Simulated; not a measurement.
# KGe: one candidate structure

Aim: relax KGe from this start, random cell with space group Pmn2_1 (No. 31), and see where it ends.

Method: DFT PBE, scalar-relativistic, plane waves, PAW.

### Step 1. The structure to begin with

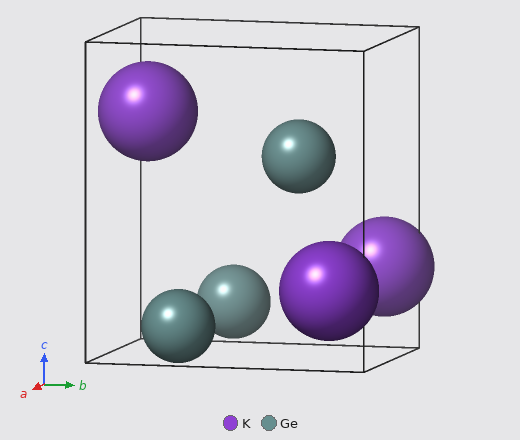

The starting structure, seen slightly off an axis (potassium purple, germanium teal). Atoms on the faces are drawn again on the opposite ones.

Coordinates:

```xyz
4
Lattice="3.9833 0.0000 0.0000 0.0000 5.5327 0.0000 0.0000 0.0000 6.1972" Properties=species:S:1:pos:R:3 pbc="T T T"
K     0.0000    4.8411    1.5493
K     1.9917    0.6916    4.6479
Ge    0.0000    1.8442    0.7747
Ge    1.9917    3.6885    3.8733
```

### Step 2. Rough relaxation on the coarse mesh

input.yaml reads:

```yaml
crystal:
  lattice:
    - [3.9833109914, 0.0, 0.0]
    - [0.0, 5.5326892068, 0.0]
    - [0.0, 0.0, 6.1972236611]
  atoms:
    - { symbol: K, position: [0.0, 0.875, 0.25] }
    - { symbol: K, position: [0.5, 0.125, 0.75] }
    - { symbol: Ge, position: [0.0, 0.3333333333, 0.125] }
    - { symbol: Ge, position: [0.5, 0.6666666667, 0.625] }
basis:
  ecutwfc: 420
kpoints:
  mp_grid: { grid: [4, 4, 4] }
hamiltonian:
  xc: pbe
scf:
  occupations: { method: gaussian, width: 0.1 }
  lower_state_search: "off"
output:
  forces: true
  stress: true
  eigenvalues: true
relax:
  adjacent_minimum: "off"
  f_tol: 0.04
  max_steps: 70
  cell: { stress_tol: 0.4 }
```

Run with:

```sh
> dft run input.yaml --threads 1 --pin off --max-ram 2560MiB --backend cpu --events-out ev --progress --plain --runs-dir out
```

Log:

```text
Warning: RAYON_NUM_THREADS=1 ignored (pool sized by the plan → 1); use --threads N
Engine: dft, aarch64-unknown-linux-gnu
Pseudopotentials: kind: paw
Pseudopotential: K, paw, valence charge 9, recommended cutoff 420 eV (normal), K.paw
Pseudopotential: Ge, paw, valence charge 14, recommended cutoff 420 eV (normal), Ge.paw
Functional definition: PBE
  parameter kappa = 0.804
  parameter beta = 0.06672455060314922
  exchange = pbe_x(kappa = kappa, mu = beta*pi^2/3)
  correlation = pbe_c(beta = beta)
Crystal: 4 atoms, lattice volume = 136.577 Å³
Basis set: ecut = 420 eV, 2667 PW (Γ), exchange–correlation on 54×80×90 points (8 copies of the dense FFT grid, shifted against one another)
Bands: 28, of which v1, the nominal top of the filled ones, is band 23 counted from 1 (22 counted from 0)
Symmetry: 4 space group operations
Space group: Pmn21 (ITA 31), of the structure as read, at distance tolerance 5.1e-5 Å
k-points: 27 of 64 (time reversal used)
Non-local potential: K, projectors of the file, l = 0: 3, l = 1: 2, l = 2: 2
Non-local potential: Ge, projectors of the file, l = 0: 2, l = 1: 2, l = 2: 3, l = 3: 1
PAW form: soft (Blöchl's): semilocal exchange-correlation on the pseudo side does not see the compensation charge
PAW one-centre angular grid: K, 110 points (default); XC on 64 Gauss nodes
PAW one-centre angular grid: Ge, 590 points (default); XC on 64 Gauss nodes
Initial density: superposition of atomic densities (neutral atoms: chi_scale 0, normalization atom), corrected by the library's trained network
Initial wavefunctions: pseudopotential atomic-orbital guess
Functional: x = pbe(κ = 0.804, μ = 0.2195149727645171), c = pbe(β = 0.06672455060314922)
SCF iter   1: F=—  HF=-11661.532437 eV  |F-HF|=—  |Δ(HF+E_count)|=         —  Δρ=2.10e-3  dr2=1.15e-2  ethr=1.77e-3  ⟨swp⟩=7.3  Hψ=3440  notcnv=0
preconditioner: auto → LDOS  [metal: Δε(μ)=0.090 eV  Ē_g=11.303 eV  σ=0.100 eV  W_gap=0.45  n_scr=30 (ndim 8)  ℏωp=14.9 eV  f_vac=0.019  D(μ)=5.51/eV (n_scr^D=42)  β→1.0]
SCF iter   2: F=—  HF=-11661.528040 eV  |F-HF|=—  |Δ(HF+E_count)|=   4.40e-3  Δρ=9.50e-4  dr2=1.28e-3  ethr=2.50e-5  ⟨swp⟩=2.1  Hψ=1236  notcnv=0
SCF iter   3: F=—  HF=-11661.528338 eV  |F-HF|=—  |Δ(HF+E_count)|=   2.98e-4  Δρ=3.60e-4  dr2=3.20e-4  ethr=2.79e-6  ⟨swp⟩=2.0  Hψ=1319  notcnv=0
SCF iter   4: F=—  HF=-11661.528355 eV  |F-HF|=—  |Δ(HF+E_count)|=   1.71e-5  Δρ=2.28e-4  dr2=1.32e-4  ethr=6.96e-7  ⟨swp⟩=2.0  Hψ=1317  notcnv=0
SCF iter   5: F=—  HF=-11661.528316 eV  |F-HF|=—  |Δ(HF+E_count)|=   3.88e-5  Δρ=6.88e-5  dr2=1.34e-5  ethr=2.86e-7  ⟨swp⟩=2.0  Hψ=1319  notcnv=0
SCF iter   6: F=—  HF=-11661.528317 eV  |F-HF|=—  |Δ(HF+E_count)|=   1.00e-6  Δρ=3.23e-5  dr2=2.93e-6  ethr=2.91e-8  ⟨swp⟩=2.0  Hψ=1319  notcnv=0
SCF iter   7: F=—  HF=-11661.528317 eV  |F-HF|=—  |Δ(HF+E_count)|=   2.22e-7  Δρ=1.34e-5  dr2=4.01e-7  ethr=6.38e-9  ⟨swp⟩=3.0  Hψ=1338  notcnv=0
SCF iter   8: F=-11661.528317 eV  HF=-11661.528317 eV  |F-HF|=1.20e-8  |Δ(HF+E_count)|=   3.26e-8  Δρ=5.01e-6  dr2=3.40e-8  ethr=2.17e-10  ⟨swp⟩=5.7  Hψ=3071  notcnv=0
SCF 1 converged in 8 iterations: F = -11661.528317 eV  dr2 = 3.40e-8
relax step   1: F+E_penalty+E_count = -11661.52831681 eV  Δ(F+E_penalty+E_count) = +0.000e0 eV  max|allowed force component| = 2.141e0 eV/Å  Δτ_max = 0.0000 Å  P = +3.828 GPa  Ω = 136.577 Å³  (8 SCF iters, dr2 threshold 1.00e-7 eV, accepted)
[... from here on, the SCF cycles and remarks between the steps are left out ...]
relax step   2: F+E_penalty+E_count = -11662.50699430 eV  Δ(F+E_penalty+E_count) = -9.787e-1 eV  max|allowed force component| = 7.997e-1 eV/Å  Δτ_max = 0.1943 Å  P = +1.673 GPa  Ω = 139.568 Å³  energy of the carried Pulay correction = -1.601e-4 eV  (8 SCF iters, dr2 threshold 4.00e-7 eV, accepted)
relax step   3: F+E_penalty+E_count = -11663.08272127 eV  Δ(F+E_penalty+E_count) = -5.757e-1 eV  max|allowed force component| = 2.155e-1 eV/Å  Δτ_max = 0.1742 Å  P = +0.397 GPa  Ω = 137.704 Å³  energy of the carried Pulay correction = -6.074e-5 eV  (7 SCF iters, dr2 threshold 4.00e-7 eV, accepted)
relax step   4: F+E_penalty+E_count = -11663.45267919 eV  Δ(F+E_penalty+E_count) = -3.700e-1 eV  max|allowed force component| = 7.654e-2 eV/Å  Δτ_max = 0.0942 Å  P = -0.438 GPa  Ω = 133.298 Å³  energy of the carried Pulay correction = +1.796e-4 eV  (8 SCF iters, dr2 threshold 4.00e-7 eV, accepted)
relax step   5: F+E_penalty+E_count = -11663.69859377 eV  Δ(F+E_penalty+E_count) = -2.459e-1 eV  max|allowed force component| = 9.688e-2 eV/Å  Δτ_max = 0.1076 Å  P = -0.370 GPa  Ω = 126.953 Å³  energy of the carried Pulay correction = +5.397e-4 eV  (7 SCF iters, dr2 threshold 4.00e-7 eV, accepted)
relax step   6: F+E_penalty+E_count = -11663.96114064 eV  Δ(F+E_penalty+E_count) = -2.625e-1 eV  max|allowed force component| = 2.330e-1 eV/Å  Δτ_max = 0.0662 Å  P = -0.737 GPa  Ω = 121.362 Å³  energy of the carried Pulay correction = +8.718e-4 eV  (7 SCF iters, dr2 threshold 4.00e-7 eV, accepted)
relax step   7: F+E_penalty+E_count = -11664.22465096 eV  Δ(F+E_penalty+E_count) = -2.635e-1 eV  max|allowed force component| = 2.993e-1 eV/Å  Δτ_max = 0.0739 Å  P = -0.682 GPa  Ω = 116.403 Å³  energy of the carried Pulay correction = +1.179e-3 eV  (7 SCF iters, dr2 threshold 4.00e-7 eV, accepted)
relax step   8: F+E_penalty+E_count = -11664.42324633 eV  Δ(F+E_penalty+E_count) = -1.986e-1 eV  max|allowed force component| = 1.058e-1 eV/Å  Δτ_max = 0.0914 Å  P = +0.173 GPa  Ω = 111.051 Å³  energy of the carried Pulay correction = +1.524e-3 eV  (6 SCF iters, dr2 threshold 4.00e-7 eV, accepted)
relax step   9: F+E_penalty+E_count = -11664.49684334 eV  Δ(F+E_penalty+E_count) = -7.360e-2 eV  max|allowed force component| = 1.040e-1 eV/Å  Δτ_max = 0.0720 Å  P = -0.293 GPa  Ω = 110.218 Å³  energy of the carried Pulay correction = +1.579e-3 eV  (6 SCF iters, dr2 threshold 4.00e-7 eV, accepted)
relax step  10: F+E_penalty+E_count = -11664.49767520 eV  Δ(F+E_penalty+E_count) = -8.319e-4 eV  max|allowed force component| = 1.201e-1 eV/Å  Δτ_max = 0.0236 Å  P = +0.155 GPa  Ω = 108.998 Å³  energy of the carried Pulay correction = +1.660e-3 eV  (6 SCF iters, dr2 threshold 4.00e-7 eV, accepted)
relax step  11: F+E_penalty+E_count = -11664.49576588 eV  Δ(F+E_penalty+E_count) = +1.909e-3 eV  max|allowed force component| = 1.302e-1 eV/Å  Δτ_max = 0.0340 Å  P = +0.006 GPa  Ω = 110.386 Å³  energy of the carried Pulay correction = +1.568e-3 eV  (6 SCF iters, dr2 threshold 4.00e-7 eV, rejected (line search))
relax step  12: F+E_penalty+E_count = -11664.50005313 eV  Δ(F+E_penalty+E_count) = -2.378e-3 eV  max|allowed force component| = 1.006e-2 eV/Å  Δτ_max = 0.0161 Å  P = -0.003 GPa  Ω = 109.598 Å³  energy of the carried Pulay correction = +1.620e-3 eV  (8 SCF iters, accepted)
relax step  13: F+E_penalty+E_count = -11664.63812050 eV  Δ(F+E_penalty+E_count) = -1.381e-1 eV  max|allowed force component| = 9.982e-3 eV/Å  Δτ_max = 0.0000 Å  P = +1.481 GPa  Ω = 109.598 Å³  stress off target by 4.16e0 GPa  SCF on the basis re-selected at this cell (its energy is not comparable with the rows above)  (8 SCF iters)
relax step  14: F+E_penalty+E_count = -11664.68933850 eV  Δ(F+E_penalty+E_count) = -5.122e-2 eV  max|allowed force component| = 1.295e-2 eV/Å  Δτ_max = 0.0227 Å  P = +1.417 GPa  Ω = 110.485 Å³  energy of the carried Pulay correction = -6.490e-5 eV  (5 SCF iters, dr2 threshold 4.00e-7 eV, accepted)
relax step  15: F+E_penalty+E_count = -11664.75669127 eV  Δ(F+E_penalty+E_count) = -6.735e-2 eV  max|allowed force component| = 2.058e-2 eV/Å  Δτ_max = 0.0295 Å  P = +1.074 GPa  Ω = 112.933 Å³  energy of the carried Pulay correction = -2.450e-4 eV  (6 SCF iters, dr2 threshold 4.00e-7 eV, accepted)
relax step  16: F+E_penalty+E_count = -11664.83411300 eV  Δ(F+E_penalty+E_count) = -7.742e-2 eV  max|allowed force component| = 6.647e-2 eV/Å  Δτ_max = 0.0317 Å  P = +0.904 GPa  Ω = 115.164 Å³  energy of the carried Pulay correction = -4.033e-4 eV  (7 SCF iters, dr2 threshold 4.00e-7 eV, accepted)
relax step  17: F+E_penalty+E_count = -11664.90176475 eV  Δ(F+E_penalty+E_count) = -6.765e-2 eV  max|allowed force component| = 8.331e-3 eV/Å  Δτ_max = 0.0488 Å  P = +0.750 GPa  Ω = 118.283 Å³  energy of the carried Pulay correction = -6.225e-4 eV  (7 SCF iters, dr2 threshold 4.00e-7 eV, accepted)
relax step  18: F+E_penalty+E_count = -11664.95787133 eV  Δ(F+E_penalty+E_count) = -5.611e-2 eV  max|allowed force component| = 3.129e-2 eV/Å  Δτ_max = 0.0296 Å  P = +0.642 GPa  Ω = 120.204 Å³  energy of the carried Pulay correction = -7.521e-4 eV  (7 SCF iters, dr2 threshold 4.00e-7 eV, accepted)
relax step  19: F+E_penalty+E_count = -11665.00002017 eV  Δ(F+E_penalty+E_count) = -4.215e-2 eV  max|allowed force component| = 1.281e-1 eV/Å  Δτ_max = 0.0411 Å  P = +0.577 GPa  Ω = 123.059 Å³  energy of the carried Pulay correction = -9.436e-4 eV  (7 SCF iters, dr2 threshold 4.00e-7 eV, accepted)
relax step  20: F+E_penalty+E_count = -11665.03097788 eV  Δ(F+E_penalty+E_count) = -3.096e-2 eV  max|allowed force component| = 1.204e-1 eV/Å  Δτ_max = 0.0035 Å  P = -0.000 GPa  Ω = 124.667 Å³  energy of the carried Pulay correction = -1.047e-3 eV  (6 SCF iters, dr2 threshold 4.00e-7 eV, accepted)
relax step  21: F+E_penalty+E_count = -11665.02241955 eV  Δ(F+E_penalty+E_count) = +8.558e-3 eV  max|allowed force component| = 4.567e-2 eV/Å  Δτ_max = 0.0344 Å  P = -0.540 GPa  Ω = 127.464 Å³  energy of the carried Pulay correction = -1.227e-3 eV  (7 SCF iters, dr2 threshold 4.00e-7 eV, rejected (line search))
relax step  22: F+E_penalty+E_count = -11665.03579304 eV  Δ(F+E_penalty+E_count) = -4.815e-3 eV  max|allowed force component| = 3.142e-2 eV/Å  Δτ_max = 0.0214 Å  P = +0.161 GPa  Ω = 124.571 Å³  energy of the carried Pulay correction = -1.038e-3 eV  (9 SCF iters, accepted)
relax step  23: F+E_penalty+E_count = -11665.12539901 eV  Δ(F+E_penalty+E_count) = -8.961e-2 eV  max|allowed force component| = 3.037e-2 eV/Å  Δτ_max = 0.0000 Å  P = +1.141 GPa  Ω = 124.571 Å³  stress off target by 2.78e0 GPa  SCF on the basis re-selected at this cell (its energy is not comparable with the rows above)  (9 SCF iters)
relax step  24: F+E_penalty+E_count = -11665.15507109 eV  Δ(F+E_penalty+E_count) = -2.967e-2 eV  max|allowed force component| = 2.862e-2 eV/Å  Δτ_max = 0.0141 Å  P = +0.670 GPa  Ω = 127.553 Å³  energy of the carried Pulay correction = -2.325e-4 eV  (7 SCF iters, dr2 threshold 4.00e-7 eV, accepted)
relax step  25: F+E_penalty+E_count = -11665.19080404 eV  Δ(F+E_penalty+E_count) = -3.573e-2 eV  max|allowed force component| = 2.916e-2 eV/Å  Δτ_max = 0.0147 Å  P = +0.618 GPa  Ω = 129.261 Å³  energy of the carried Pulay correction = -3.992e-4 eV  (7 SCF iters, dr2 threshold 4.00e-7 eV, accepted)
relax step  26: F+E_penalty+E_count = -11665.22644825 eV  Δ(F+E_penalty+E_count) = -3.564e-2 eV  max|allowed force component| = 4.124e-2 eV/Å  Δτ_max = 0.0251 Å  P = +0.440 GPa  Ω = 132.600 Å³  energy of the carried Pulay correction = -8.106e-4 eV  (8 SCF iters, dr2 threshold 4.00e-7 eV, accepted)
relax step  27: F+E_penalty+E_count = -11665.24459012 eV  Δ(F+E_penalty+E_count) = -1.814e-2 eV  max|allowed force component| = 3.903e-2 eV/Å  Δτ_max = 0.0302 Å  P = +0.148 GPa  Ω = 136.283 Å³  energy of the carried Pulay correction = -1.393e-3 eV  (8 SCF iters, dr2 threshold 4.00e-7 eV, accepted)
relax step  28: F+E_penalty+E_count = -11665.24724178 eV  Δ(F+E_penalty+E_count) = -2.652e-3 eV  max|allowed force component| = 1.221e-2 eV/Å  Δτ_max = 0.0080 Å  P = -0.017 GPa  Ω = 137.892 Å³  energy of the carried Pulay correction = -1.645e-3 eV  (7 SCF iters, dr2 threshold 4.00e-7 eV, accepted)
relax step  29: F+E_penalty+E_count = -11665.25147293 eV  Δ(F+E_penalty+E_count) = -4.231e-3 eV  max|allowed force component| = 1.240e-2 eV/Å  Δτ_max = 0.0000 Å  P = +0.030 GPa  Ω = 137.892 Å³  stress off target by 1.14e-1 GPa  SCF on the basis re-selected at this cell (its energy is not comparable with the rows above)  (10 SCF iters)
basis re-selected at this cell: Δ(F+E_penalty+E_count) = -4.231e-3 eV, ΔP = +0.048 GPa vs the last step (what re-selecting the basis moved, of the pressure what is left beyond the Pulay correction that the steps carried, after the strain that the cell walked since its last selection, with what the two solves' SCF thresholds leave and, on support functions, any second-order correction that the steps lacked; it is no measure of the basis error at this ecutwfc). The dense FFT grid was sized anew with the basis: this SCF ran on 24×72×27 points, the steps before it on 24×60×27, so part of this shift can come from that change (see relax.cell in the input reference). This SCF's stress stands 1.14e-1 GPa from its target on what of the cell is left free (relax.cell.stress_tol is 4.00e-1 GPa) and its largest allowed force component is 1.24e-2 eV/Å (relax.f_tol is 4.00e-2 eV/Å): within both
SCF converged after 10 iterations
Free energy (F): -11665.251473 eV
Harris-Foulkes:  -11665.251473 eV  (|F-HF|=6.55e-11)
Internal energy: -11665.239788 eV  (E = F + TS)
E sigma→0 (E₀):  -11665.245630 eV
Entropy (-TS):   -0.011685 eV (-2.921 meV/atom)
Fermi energy:    5.187420 eV
--- Per-component energies (eV) ---
  E_band       = -592.139511
  E_kinetic    = 727.021947
  E_local      = -9019.814875  (includes V_loc(G=0)·N_el)
  E_nonlocal   = 857.472745
  E_hartree    = 3986.893593
  E_xc         = -419.555124
  E_vxc        = -456.300640  (∫ρ·V_xc dr)
  E_paw        = -5598.346612  (= ΣΔE_a)
  E_vpaw       = -674.307210  (= ΣTr[D̂ρ^β])
  E_aug_tail   = 0.000640  (compensation charges beyond the density's cutoff)
  E_ewald      = -2198.912102
  E_smearing   = -0.011685  (= −TS)
  E_closure    = -0.000000  (closes the sum)
  Σ components = -11665.251473   (vs F -11665.251473, Δ=0.00e0)
--- Forces (eV/Å), atoms counted from 1 ---
  atom   1  K     -0.00000000    -0.01240188    -0.00011611
  atom   2  K      0.00000000     0.01240188    -0.00011611
  atom   3  Ge     0.00000000    -0.00395750     0.00011622
  atom   4  Ge    -0.00000000     0.00395750     0.00011622
  max |Σ_I F_I| component: 2.11e-7 eV/Å
--- Stress (GPa, compression-positive) ---
       -0.048085       0.000000       0.000000
        0.000000       0.114138      -0.000000
        0.000000      -0.000000       0.025368
  P = ⅓ Tr σ = 0.0305 GPa (0.305 kbar)
--- Band table (eV; the first three rows and the last of 27) ---
  k-point 0: bands = ["-26.3525", "-26.3509", "-19.1624", "-19.1280", "-19.0466", "-19.0461", "-19.0418", "-19.0152", "-19.0093", "-19.0075", "-19.0051", "-18.9653", "-9.8743", "-9.8153", "-9.7603", "-9.7553", "-9.6663", "-9.6633", "-5.5923", "0.2387", "3.5011", "3.8301", "4.3877", "5.8494", "6.0522", "6.4908", "8.6630", "9.0205"]
[... 3 lines left out ...]
--- Relaxed structure (26 steps of the walk, 24 accepted, 3 SCFs on fresh bases) ---
  F+E_penalty+E_count = -11665.25147293 eV   max|allowed force component| = 1.240e-2 eV/Å   (the final SCF, on the basis selected at the relaxed cell)
  cell:  # Å, volume = 137.8920 Å³
    - [3.504958208193681, 0.0, 0.0]
    - [0.0, 9.970086669711797, 0.0]
    - [0.0, 0.0, 3.946000610726418]
  atoms:
    - { symbol: K, position: [-1.8886709728427458e-37, 0.793241100299917, 0.18754206873131968] }
    - { symbol: K, position: [0.4999999999999999, 0.20675889970008288, 0.6875420687313196] }
    - { symbol: Ge, position: [-1.8886709728427458e-37, 0.4570059754523201, 0.1874579312686803] }
    - { symbol: Ge, position: [0.4999999999999999, 0.5429940245476799, 0.6874579312686802] }
```

Wall time 5.3 min (1 thread of Arm Neoverse V1, shared host); peak memory 0.38 GiB.

Step by step:

```csv
step,energy from step 1 (eV/cell),largest force component (eV/Å),pressure (GPa),volume (Å³)
1,0.0000,2.1410,3.83,136.58
2,-0.9787,0.7997,1.67,139.57
3,-1.5544,0.2155,0.40,137.70
4,-1.9244,0.0765,-0.44,133.30
5,-2.1703,0.0969,-0.37,126.95
6,-2.4328,0.2330,-0.74,121.36
7,-2.6963,0.2993,-0.68,116.40
8,-2.8949,0.1058,0.17,111.05
9,-2.9685,0.1040,-0.29,110.22
10,-2.9694,0.1201,0.16,109.00
11,-2.9674,0.1302,0.01,110.39
12,-2.9717,0.0101,0.00,109.60
13,-3.1098,0.0100,1.48,109.60
14,-3.1610,0.0130,1.42,110.49
15,-3.2284,0.0206,1.07,112.93
16,-3.3058,0.0665,0.90,115.16
17,-3.3734,0.0083,0.75,118.28
18,-3.4296,0.0313,0.64,120.20
19,-3.4717,0.1281,0.58,123.06
20,-3.5027,0.1204,0.00,124.67
21,-3.4941,0.0457,-0.54,127.46
22,-3.5075,0.0314,0.16,124.57
23,-3.5971,0.0304,1.14,124.57
24,-3.6268,0.0286,0.67,127.55
25,-3.6625,0.0292,0.62,129.26
26,-3.6981,0.0412,0.44,132.60
27,-3.7163,0.0390,0.15,136.28
28,-3.7189,0.0122,-0.02,137.89
29,-3.7232,0.0124,0.03,137.89
```

Step 1 is the start. Steps 13, 23, 29 each repeat the geometry before them on a plane-wave basis chosen anew, so the energy can jump there without any move. Steps 11, 21 were tried and not accepted.

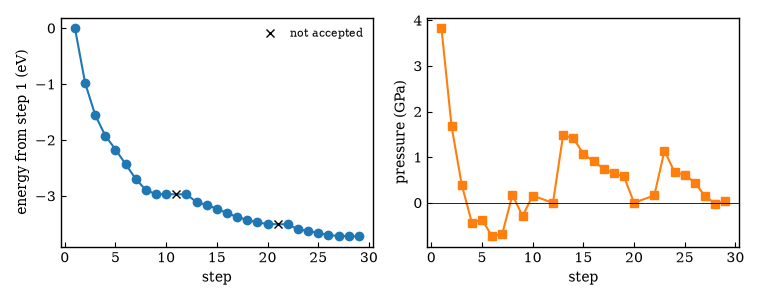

Energy and pressure along the relaxation.

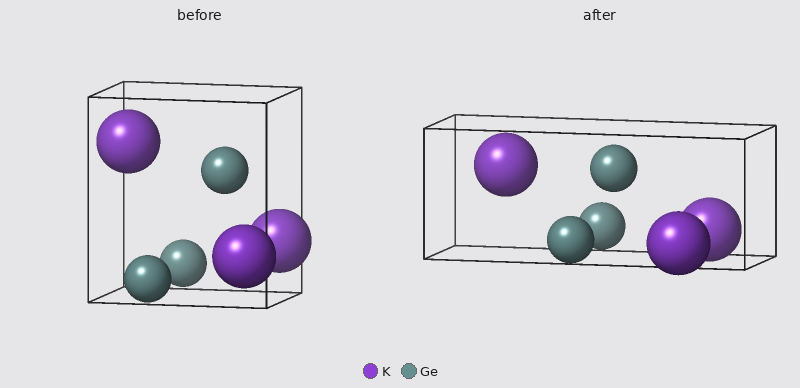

The structure before (left) and after (right) the relaxation, drawn at the same scale.

|  | before | after | change |
| --- | --- | --- | --- |
| a (Å) | 3.983 | 3.505 | -12.0 % |
| b (Å) | 5.533 | 9.970 | +80.2 % |
| c (Å) | 6.197 | 3.946 | -36.3 % |
| volume (Å³/atom) | 34.14 | 34.47 | +1.0 % |
| shortest distance (Å) | 2.651 | 2.775 | +4.6 % |
| space group (0.01 Å) | Pmn2_1 | Pmmn | changed |

[end of part 1 of 2]
